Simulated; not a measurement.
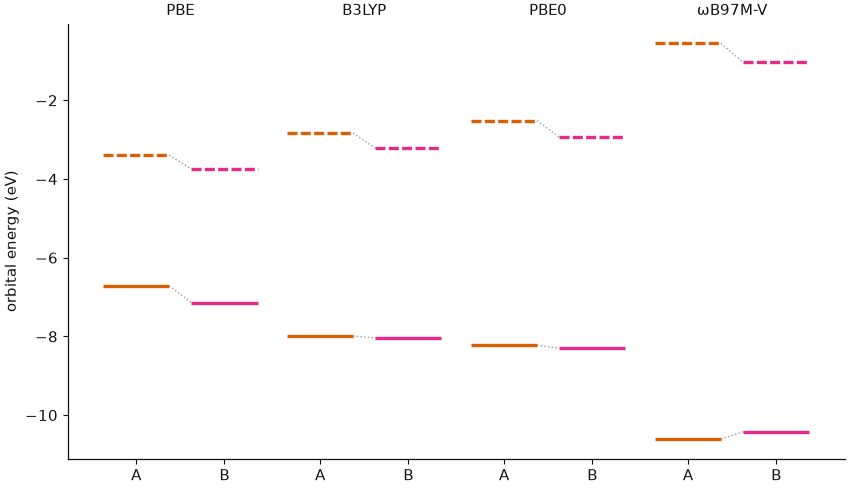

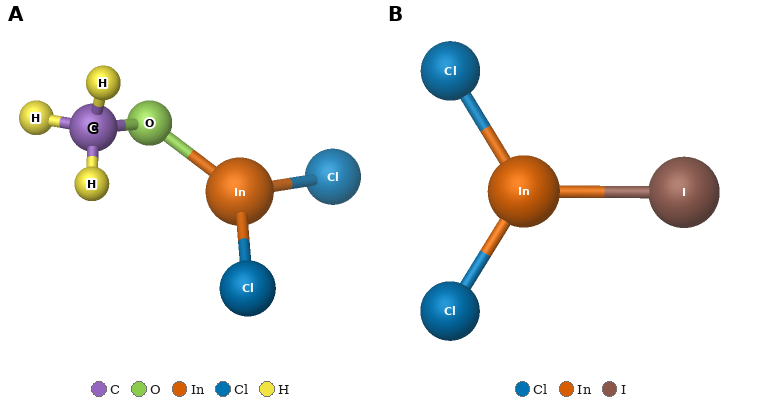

One change: A, CH₃Cl₂InO (SMILES C[O][In]([Cl])[Cl]), becomes B, InICl₂ (SMILES [Cl][In]([Cl])[I]). CH₃O (bound through O) on In is replaced by I. HOMO (solid) and LUMO (dashed) computed in def2-TZVPP at PBE0-D4/def2-TZVP geometries, both minima by their frequencies, gas phase.

### What does the change do to HOMO and LUMO?

PBE: the HOMO falls by 0.42 eV, the LUMO falls by 0.35 eV, and the separation goes from 3.32 to 3.40 eV. B3LYP: the HOMO falls by 0.05 eV, the LUMO falls by 0.38 eV, and the separation goes from 5.16 to 4.82 eV. PBE0: the HOMO falls by 0.08 eV, the LUMO falls by 0.42 eV, and the separation goes from 5.71 to 5.37 eV. ωB97M-V: the HOMO rises by 0.18 eV, the LUMO falls by 0.48 eV, and the separation goes from 10.05 to 9.39 eV.

### Do the functionals agree on the effect?

Not on every direction; the HOMO shift lies between −0.42 and 0.18 eV and the LUMO shift between −0.48 and −0.35 eV, while the separations themselves differ by up to 6.7 eV between functionals.

Note: core potentials past krypton; spin-orbit coupling is left out, and with In and I it can shift these values; one conformer of each flexible molecule.
